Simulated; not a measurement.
**KBiAu (element-swapped structure): how the settings move a relaxation**

Question: which choices in the input matter for KBiAu (element-swapped structure)?

Method: reference: DFT PBE, plane waves, PAW, scalar-relativistic, no spin polarisation.

### 1 Starting point

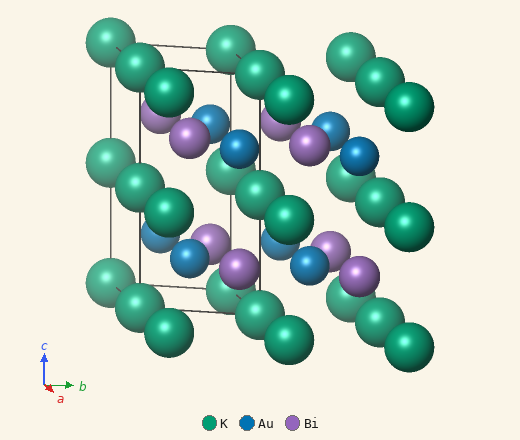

The starting structure, seen slightly off an axis (potassium teal, gold blue, bismuth purple). 2×2×1 cells are drawn. Atoms on the faces are drawn again on the opposite ones.

Structure file:

```
CELL_PARAMETERS angstrom
2.39827 4.15392 0.00000
-2.39827 4.15392 0.00000
0.00000 0.00000 9.40641
ATOMIC_POSITIONS crystal
K 0.00000 0.00000 0.00000
K 0.00000 0.00000 0.50000
Au 0.33330 0.33340 0.25000
Au 0.66660 0.66670 0.75000
Bi 0.33330 0.33340 0.75000
Bi 0.66660 0.66670 0.25000
```

### 2 Reference

input.yaml reads:

```yaml
crystal:
  lattice:
    - [2.398267, 4.153918, 0.0]
    - [-2.398267, 4.153918, 0.0]
    - [0.0, 0.0, 9.406406]
  atoms:
    - { symbol: K, position: [0.0, 0.0, 0.0] }
    - { symbol: K, position: [0.0, 0.0, 0.5] }
    - { symbol: Au, position: [0.3333, 0.3334, 0.25] }
    - { symbol: Au, position: [0.6666, 0.6667, 0.75] }
    - { symbol: Bi, position: [0.3333, 0.3334, 0.75] }
    - { symbol: Bi, position: [0.6666, 0.6667, 0.25] }
  symmetry: { tolerance: 0.0003 }
kpoints:
  mp_grid: { grid: [4, 4, 2], shift: [0, 0, 0] }
magnetization:
  spin_polarized: false
scf:
  occupations: { method: fermi_dirac, width: 0.061 }
hamiltonian:
  pseudopotentials: { kind: paw }
  xc: pbe
basis:
  ecutwfc: 420
output:
  forces: true
  stress: true
  eigenvalues: true
relax:
  max_steps: 40
  cell: {}
```

The run is started by

```console
> dft run input.yaml --threads 1 --pin off --max-ram 2560MiB --backend cpu --events-out ev --progress --plain --runs-dir out
```

The program printed (excerpt; [...] marks lines left out):

```text
Warning: the atoms were moved onto the symmetric positions of the space group found under crystal.symmetry.tolerance 3.0e-4 (fractional; no operation is sought that the atoms, as they stand in a round, miss by more than twice it, and no atom is moved by as much as it), and the run uses [...]
Warning: RAYON_NUM_THREADS=1 ignored (pool sized by the plan → 1); use --threads N
[...]
Pseudopotentials: kind: paw
Pseudopotential: K, paw, valence charge 9, recommended cutoff 420 eV (normal), K.paw
Pseudopotential: Au, paw, valence charge 19, recommended cutoff 420 eV (normal), Au.paw
Pseudopotential: Bi, paw, valence charge 15, recommended cutoff 420 eV (normal), Bi.paw
Functional definition: PBE
[...]
Crystal: 6 atoms, lattice volume = 187.417 Å³
Basis set: ecut = 420 eV, 3619 PW (Γ), exchange–correlation on 72×72×128 points (8 copies of the dense FFT grid, shifted against one another)
Bands: 52, of which v1, the nominal top of the filled ones, is band 43 counted from 1 (42 counted from 0)
Symmetry: 24 space group operations
Space group: P63/mmc (ITA 194), of the structure as read, at distance tolerance 1.7e-3 Å
k-points: 8 of 32
[...]
SCF iter   1: F=—  HF=-54168.690082 eV  |F-HF|=—  |Δ(HF+E_count)|=         —  Δρ=3.31e-3  dr2=4.48e-2  ethr=1.77e-3  ⟨swp⟩=8.0  Hψ=1691  notcnv=0  defer=10
[...]
relax step   1: F+E_penalty+E_count = -54168.68289166 eV  Δ(F+E_penalty+E_count) = +0.000e0 eV  max|allowed force component| = 6.785e-17 eV/Å  Δτ_max = 0.0000 Å  P = +2.861 GPa  Ω = 187.417 Å³  (9 SCF iters, dr2 threshold 1.00e-7 eV, accepted)
[...]
SCF converged after 6 iterations
Free energy (F): -54169.024086 eV
[...]
E sigma→0 (E₀):  -54168.992916 eV
Entropy (-TS):   -0.062339 eV (-10.390 meV/atom)
Fermi energy:    6.872059 eV
[...]
--- Forces (eV/Å), atoms counted from 1 ---
  atom   1  K      0.00000000     0.00000000     0.00000000
  atom   2  K     -0.00000000    -0.00000000     0.00000000
  atom   3  Au     0.00000000     0.00000000    -0.00000000
  atom   4  Au     0.00000000     0.00000000     0.00000000
  atom   5  Bi    -0.00000000     0.00000000    -0.00000000
  atom   6  Bi    -0.00000000    -0.00000000     0.00000000
[...]
--- Stress (GPa, compression-positive) ---
        0.002987       0.000000       0.000000
        0.000000       0.002987      -0.000000
        0.000000      -0.000000       0.000707
  P = ⅓ Tr σ = 0.0022 GPa (0.022 kbar)
--- Band table (eV; the first three rows and the last of 8) ---
[...]
--- Relaxed structure (7 steps of the walk, 7 accepted, 2 SCFs on fresh bases) ---
  F+E_penalty+E_count = -54169.02408563 eV   max|allowed force component| = 4.009e-17 eV/Å   (the final SCF, on the basis selected at the relaxed cell)
  cell:  # Å, volume = 219.8779 Å³
    - [2.4062050183087607, 4.167669345137973, 1.2973134908100329e-17]
    - [-2.4062050183087607, 4.167669345137973, 1.2973134908100329e-17]
    - [0.0, 2.937721455767636e-17, 10.962907703231952]
  atoms:
    - { symbol: K, position: [-3.392197547164022e-17, -1.0970770732837701e-17, -1.577366628342969e-37] }
    - { symbol: K, position: [-3.392197547164022e-17, -1.0970770732837701e-17, 0.49999999999999994] }
    - { symbol: Au, position: [0.3333333333333333, 0.3333333333333333, 0.24999999999999997] }
    - { symbol: Au, position: [0.6666666666666666, 0.6666666666666666, 0.7499999999999999] }
    - { symbol: Bi, position: [0.3333333333333333, 0.3333333333333333, 0.7499999999999999] }
    - { symbol: Bi, position: [0.6666666666666666, 0.6666666666666666, 0.24999999999999997] }
```

Wall time 58 s (1 thread of Arm Neoverse V1, shared host); peak memory 0.49 GiB.

### 3 Variant: starting moments, spin_polarized true, chi_scale 0.0, ecutrho_ratio 9

input.yaml reads:

```yaml
crystal:
  lattice:
    - [2.398267, 4.153918, 0.0]
    - [-2.398267, 4.153918, 0.0]
    - [0.0, 0.0, 9.406406]
  atoms:
    - { symbol: K, position: [0.0, 0.0, 0.0], spin: 3.0 }
    - { symbol: K, position: [0.0, 0.0, 0.5], spin: 2.0 }
    - { symbol: Au, position: [0.3333, 0.3334, 0.25], spin: 3.0 }
    - { symbol: Au, position: [0.6666, 0.6667, 0.75], spin: 1.0 }
    - { symbol: Bi, position: [0.3333, 0.3334, 0.75], spin: 1.0 }
    - { symbol: Bi, position: [0.6666, 0.6667, 0.25], spin: 2.0 }
  symmetry: { tolerance: 0.0003 }
kpoints:
  mp_grid: { grid: [4, 4, 2], shift: [0, 0, 0] }
magnetization:
  spin_polarized: true
scf:
  occupations: { method: fermi_dirac, width: 0.061 }
  initial_density: { chi_scale: 0.0 }
hamiltonian:
  pseudopotentials: { kind: paw }
  xc: pbe
basis:
  ecutwfc: 420
  ecutrho_ratio: 9
output:
  forces: true
  stress: true
  eigenvalues: true
relax:
  max_steps: 40
  cell: {}
```

The run is started by

```console
> dft run input.yaml --threads 1 --pin off --max-ram 2560MiB --backend cpu --events-out ev --progress --plain --runs-dir out
```

The program printed (excerpt; [...] marks lines left out):

```text
Warning: the atoms were moved onto the symmetric positions of the space group found under crystal.symmetry.tolerance 3.0e-4 (fractional; no operation is sought that the atoms, as they stand in a round, miss by more than twice it, and no atom is moved by as much as it), and the run uses [...]
Warning: RAYON_NUM_THREADS=1 ignored (pool sized by the plan → 1); use --threads N
[...]
[... 5 set-up lines as earlier in the session ...]
[...]
Crystal: 6 atoms, lattice volume = 187.417 Å³
Basis set: ecut = 420 eV, 3619 PW (Γ), exchange–correlation on 100×100×192 points (8 copies of the dense FFT grid, shifted against one another)
Bands: 59, of which v1, the nominal top of the filled ones, is band 43 counted from 1 (42 counted from 0)
Symmetry: 6 space group operations
Space group: P3m1 (ITA 156), of the structure as read, at distance tolerance 1.7e-3 Å
[...]
WARN: the starting moments were not kept: the SCF closed with an absolute magnetisation of 4.7e-4 μB, where they sum to 12 μB in size (6 sites). That is at most 0.1 of that sum. Measured as dr2_m measures the in/out step, that magnetisation stands 9.7e-9 eV from none, at or under the [...]
  atom   6  Bi    -0.00000000     0.00000000    -0.00001760
[...]
--- Stress (GPa, compression-positive) ---
        0.004762       0.000000      -0.000000
        0.000000       0.004762      -0.000000
       -0.000000      -0.000000       0.000584
  P = ⅓ Tr σ = 0.0034 GPa (0.034 kbar)
--- Band table (eV; the first three rows and the last of 16) ---
[...]
--- Relaxed structure (8 steps of the walk, 8 accepted, 2 SCFs on fresh bases) ---
  F+E_penalty+E_count = -54169.02383526 eV   max|allowed force component| = 1.956e-5 eV/Å   (the final SCF, on the basis selected at the relaxed cell)
  cell:  # Å, volume = 219.8733 Å³
    - [2.4061527607496225, 4.1675788323904674, 2.594692852724474e-17]
    - [-2.4061527607496225, 4.1675788323904674, 2.5946928527244757e-17]
    - [-3.3714379108082325e-32, 5.875592074369165e-17, 10.963152972393942]
  atoms:
    - { symbol: K, position: [-2.4665538044679e-17, -1.8505914452245728e-17, 1.464865462192325e-6] }
    - { symbol: K, position: [-2.4665662724389208e-17, -1.8506039131955935e-17, 0.49999848928893625] }
    - { symbol: Au, position: [0.33333333333333326, 0.33333333333333326, 0.2500011476395007] }
    - { symbol: Au, position: [0.6666666666666665, 0.6666666666666665, 0.7499989167521416] }
    - { symbol: Bi, position: [0.33333333333333326, 0.33333333333333326, 0.7499986523501067] }
    - { symbol: Bi, position: [0.6666666666666665, 0.6666666666666665, 0.25000132910385287] }
```

Wall time 5.2 min (1 thread of Arm Neoverse V1, shared host); peak memory 0.82 GiB.

With the changed spin polarisation, start and numerical grids the energy stays within 0.5 meV/atom: no moment survives, so both runs end on the same non-magnetic state.

### 4 Changed: starting moments, spin_polarized true, accuracy low

input.yaml reads:

```yaml
crystal:
  lattice:
    - [2.398267, 4.153918, 0.0]
    - [-2.398267, 4.153918, 0.0]
    - [0.0, 0.0, 9.406406]
  atoms:
    - { symbol: K, position: [0.0, 0.0, 0.0], spin: -0.5 }
    - { symbol: K, position: [0.0, 0.0, 0.5], spin: -4.0 }
    - { symbol: Au, position: [0.3333, 0.3334, 0.25], spin: 1.0 }
    - { symbol: Au, position: [0.6666, 0.6667, 0.75], spin: -0.5 }
    - { symbol: Bi, position: [0.3333, 0.3334, 0.75], spin: -0.5 }
    - { symbol: Bi, position: [0.6666, 0.6667, 0.25], spin: -0.5 }
  symmetry: { tolerance: 0.0003 }
kpoints:
  mp_grid: { grid: [4, 4, 2], shift: [0, 0, 0] }
magnetization:
  spin_polarized: true
scf:
  occupations: { method: fermi_dirac, width: 0.061 }
hamiltonian:
  pseudopotentials: { kind: paw }
  xc: pbe
basis:
  ecutwfc: 420
output:
  forces: true
  stress: true
  eigenvalues: true
relax:
  max_steps: 40
  cell: {}
accuracy: low
```

The run is started by

```console
> dft run input.yaml --threads 1 --pin off --max-ram 2560MiB --backend cpu --events-out ev --progress --plain --runs-dir out
```

The program printed (excerpt; [...] marks lines left out):

```text
Warning: the atoms were moved onto the symmetric positions of the space group found under crystal.symmetry.tolerance 3.0e-4 (fractional; no operation is sought that the atoms, as they stand in a round, miss by more than twice it, and no atom is moved by as much as it), and the run uses [...]
Warning: RAYON_NUM_THREADS=1 ignored (pool sized by the plan → 1); use --threads N
[...]
[... 5 set-up lines as earlier in the session ...]
[...]
Crystal: 6 atoms, lattice volume = 187.417 Å³
Basis set: ecut = 420 eV, 3619 PW (Γ), exchange–correlation on 72×72×128 points (8 copies of the dense FFT grid, shifted against one another)
Bands: 56, of which v1, the nominal top of the filled ones, is band 43 counted from 1 (42 counted from 0)
[... 2 set-up lines as earlier in the session ...]
[...]
WARN: the starting moments were not kept: the SCF closed with an absolute magnetisation of 2.7e-4 μB, where they sum to 7 μB in size (6 sites). That is at most 0.1 of that sum. Measured as dr2_m measures the in/out step, that magnetisation stands 2.7e-9 eV from none, at or under the [...]
  atom   6  Bi    -0.00000000    -0.00000000     0.00007089
[...]
--- Stress (GPa, compression-positive) ---
        0.004278       0.000000      -0.000000
        0.000000       0.004278      -0.000000
       -0.000000      -0.000000       0.000699
  P = ⅓ Tr σ = 0.0031 GPa (0.031 kbar)
--- Band table (eV; the first three rows and the last of 16) ---
[...]
--- Relaxed structure (8 steps of the walk, 8 accepted, 2 SCFs on fresh bases) ---
  F+E_penalty+E_count = -54169.02408614 eV   max|allowed force component| = 1.648e-4 eV/Å   (the final SCF, on the basis selected at the relaxed cell)
  cell:  # Å, volume = 219.8737 Å³
    - [2.406167144775328, 4.167603746253807, 2.594602514010282e-17]
    - [-2.406167144775328, 4.167603746253807, 2.594602514010282e-17]
    - [-2.427923381024824e-33, 5.875387505480572e-17, 10.9630412780313]
  atoms:
    - { symbol: K, position: [-2.4665071673122845e-17, -1.8505448080689573e-17, 1.2595178907648283e-5] }
    - { symbol: K, position: [-2.4666129639834765e-17, -1.8506506047401493e-17, 0.49998734599515465] }
    - { symbol: Au, position: [0.33333333333333326, 0.33333333333333326, 0.2499950212093953] }
    - { symbol: Au, position: [0.6666666666666665, 0.6666666666666665, 0.7500050124096943] }
    - { symbol: Bi, position: [0.33333333333333326, 0.33333333333333326, 0.7500053195050611] }
    - { symbol: Bi, position: [0.6666666666666665, 0.6666666666666665, 0.2499947057017866] }
```

Wall time 4.3 min (1 thread of Arm Neoverse V1, shared host); peak memory 0.57 GiB.

With the changed spin polarisation and accuracy level the energy stays within 0.5 meV/atom: no moment survives, so both runs end on the same non-magnetic state.

### 5 Changed: mp_grid.shift [0.5, 0.5, 0.5]

Edit input.yaml of step 2 so:

```diff
@@ -14,3 +14,3 @@
 kpoints:
-  mp_grid: { grid: [4, 4, 2], shift: [0, 0, 0] }
+  mp_grid: { grid: [4, 4, 2], shift: [0.5, 0.5, 0.5] }
 magnetization:
```

The run is started by

```console
> dft run input.yaml --threads 1 --pin off --max-ram 2560MiB --backend cpu --events-out ev --progress --plain --runs-dir out
```

The program printed (excerpt; [...] marks lines left out):

```text
Warning: the atoms were moved onto the symmetric positions of the space group found under crystal.symmetry.tolerance 3.0e-4 (fractional; no operation is sought that the atoms, as they stand in a round, miss by more than twice it, and no atom is moved by as much as it), and the run uses [...]
Warning: crystal.symmetry: narrowed to the stabiliser of the k-point mesh — unitary ops 24 → 8; excluded 16 operations that carry a point of the 4×4×2 mesh (shift [0.5, 0.5, 0.5]) off the mesh (the run samples exactly the mesh kpoints.mp_grid names, as under crystal.symmetry.detect: [...]
Warning: RAYON_NUM_THREADS=1 ignored (pool sized by the plan → 1); use --threads N
[...]
[... 5 set-up lines as earlier in the session ...]
[...]
Crystal: 6 atoms, lattice volume = 187.417 Å³
Basis set: ecut = 420 eV, 3619 PW (Γ), exchange–correlation on 72×72×128 points (8 copies of the dense FFT grid, shifted against one another)
[...]
  atom   5  Bi     0.00000000     0.00074187     0.00000000
  atom   6  Bi    -0.00000000    -0.00074187    -0.00000000
[...]
--- Stress (GPa, compression-positive) ---
       -0.005144      -0.000000      -0.000000
       -0.000000       0.009110      -0.000000
       -0.000000      -0.000000      -0.000917
  P = ⅓ Tr σ = 0.0010 GPa (0.010 kbar)
--- Band table (eV; the first three rows and the last of 6) ---
[...]
--- Relaxed structure (8 steps of the walk, 8 accepted, 2 SCFs on fresh bases) ---
  F+E_penalty+E_count = -54169.11570480 eV   max|allowed force component| = 7.419e-4 eV/Å   (the final SCF, on the basis selected at the relaxed cell)
  cell:  # Å, volume = 213.8320 Å³
    - [2.416407281609311, 4.199563057034278, 3.0220252591684495e-17]
    - [-2.416407281609311, 4.199563057034278, 3.0220252591684495e-17]
    - [-1.2029421617697221e-32, 6.843271504243458e-17, 10.535821147008212]
  atoms:
    - { symbol: K, position: [-3.390892511926091e-17, -1.095772038045839e-17, -1.1516998030042699e-35] }
    - { symbol: K, position: [-3.390892511926091e-17, -1.0957720380458388e-17, 0.5] }
    - { symbol: Au, position: [0.33223914132815957, 0.33223914132815957, 0.25] }
    - { symbol: Au, position: [0.6677608586718403, 0.6677608586718403, 0.75] }
    - { symbol: Bi, position: [0.3333856216957781, 0.3333856216957781, 0.75] }
    - { symbol: Bi, position: [0.6666143783042218, 0.6666143783042218, 0.25] }
```

Run time: 53 s. Hardware: 1 thread of Arm Neoverse V1, shared host; peak memory 0.48 GiB.

Changing the k-point mesh moves the energy by -15.3 meV/atom, and the final volume goes from 219.88 to 213.83 Å³. The energy is not variational in the mesh, so the sign tells nothing. The relaxations can also end on different shapes, since the mesh sets the symmetry kept.

### 6 Changing settings: occupations.method tetrahedron, xc revpbe, ecutwfc 600 eV, width left out

Edit input.yaml of step 2 so:

```diff
@@ -18,8 +18,8 @@
 scf:
-  occupations: { method: fermi_dirac, width: 0.061 }
+  occupations: { method: tetrahedron }
 hamiltonian:
   pseudopotentials: { kind: paw }
-  xc: pbe
+  xc: revpbe
 basis:
-  ecutwfc: 420
+  ecutwfc: "600 eV"
 output:
```

The run is started by

```console
> dft run input.yaml --threads 1 --pin off --max-ram 2560MiB --backend cpu --events-out ev --progress --plain --runs-dir out
```

The program printed (excerpt; [...] marks lines left out):

```text
Warning: relax: with tetrahedron occupations the Hellmann–Feynman forces and the energy need not agree along the walk (scf.occupations.method in the input reference, under Limitations); prefer a smearing scheme for the relaxation and re-run the relaxed geometry with tetrahedron [...]
Warning: output.forces, output.stress, relax.cell or npt_langevin: where a Kohn–Sham band that disperses or a degenerate level is filled in part under the method tetrahedron, the forces or the stress that this run publishes need not agree with its energy (scf.occupations.method in the [...]
Warning: the atoms were moved onto the symmetric positions of the space group found under crystal.symmetry.tolerance 3.0e-4 (fractional; no operation is sought that the atoms, as they stand in a round, miss by more than twice it, and no atom is moved by as much as it), and the run uses [...]
Warning: RAYON_NUM_THREADS=1 ignored (pool sized by the plan → 1); use --threads N
band count auto-derived: 54 (N_el = 86.0; filled up to band 43; 52 by the electrons, moments and atoms)
[...]
[... 3 set-up lines as earlier in the session ...]
[...]
  atom   2  K     -0.00000000     0.00000000    -0.00000000
  atom   3  Au     0.00000000     0.00000000    -0.00000000
  atom   4  Au     0.00000000     0.00000000     0.00000000
  atom   5  Bi     0.00000000     0.00000000    -0.00000000
  atom   6  Bi     0.00000000    -0.00000000     0.00000000
[...]
--- Stress (GPa, compression-positive) ---
        0.036330      -0.000000       0.000000
        0.000000       0.036330       0.000000
        0.000000       0.000000       0.030023
  P = ⅓ Tr σ = 0.0342 GPa (0.342 kbar)
--- Band table (eV; the first three rows and the last of 8) ---
[...]
--- Relaxed structure (6 steps of the walk, 6 accepted, 1 SCFs on fresh bases) ---
  F+E_penalty+E_count = -54217.67602984 eV   max|allowed force component| = 5.551e-17 eV/Å   (the final SCF, on the basis selected at the relaxed cell)
  cell:  # Å, volume = 230.2829 Å³
    - [2.4315212177943097, 4.211518288901494, 1.608016182820054e-17]
    - [-2.4315212177943097, 4.211518288901494, 1.608016182820054e-17]
    - [0.0, 3.641296937829942e-17, 11.243847962644864]
  atoms:
    - { symbol: K, position: [-3.392197547164022e-17, -1.0970770732837696e-17, -7.381409327704046e-37] }
    - { symbol: K, position: [-3.392197547164022e-17, -1.09707707328377e-17, 0.5] }
    - { symbol: Au, position: [0.3333333333333333, 0.3333333333333333, 0.25] }
    - { symbol: Au, position: [0.6666666666666666, 0.6666666666666666, 0.75] }
    - { symbol: Bi, position: [0.3333333333333333, 0.3333333333333333, 0.75] }
    - { symbol: Bi, position: [0.6666666666666666, 0.6666666666666666, 0.25] }
```

It took 84 s on 1 thread of Arm Neoverse V1, shared host; peak memory 0.6 GiB.

A change of functional puts the total energy on another scale; the final volume goes from 219.88 to 230.28 Å³. The smearing and cutoff changed too. Cost: 81 SCF cycles against 59, 84 s against 58 s.

### 7 Side by side

```tsv
run	ending	energy change	pressure (GPa)	gap (eV)	force (eV/Å)	cycles	time
reference	converged	0	0.0	0.00	0.00	59	58 s
1: starting moments, spin_polarized true, chi_scale 0.0, ecutrho_ratio 9	converged	0.0 meV/atom	0.0	0.00	0.00	117	5.2 min
2: starting moments, spin_polarized true, accuracy low	converged	0.0 meV/atom	0.0	0.00	0.00	118	4.3 min
3: mp_grid.shift [0.5, 0.5, 0.5]	converged	-15.3 meV/atom	0.0	0.00	0.00	67	53 s
4: occupations.method tetrahedron, xc revpbe, ecutwfc 600 eV, width left out	converged	not comparable	0.0	0.00	0.00	81	84 s
```

**Reading.** Of the converged runs whose energies compare with the reference's, «mp_grid.shift [0.5, 0.5, 0.5]» moves the energy most (-15.3 meV/atom). Of the variants the dearest is «starting moments, spin_polarized true, chi_scale 0.0, ecutrho_ratio 9» (5.2 min), the cheapest «mp_grid.shift [0.5, 0.5, 0.5]» (53 s), on a shared host.

The reference has limits of its own: its mesh is coarse for a cell with so small a gap or none.
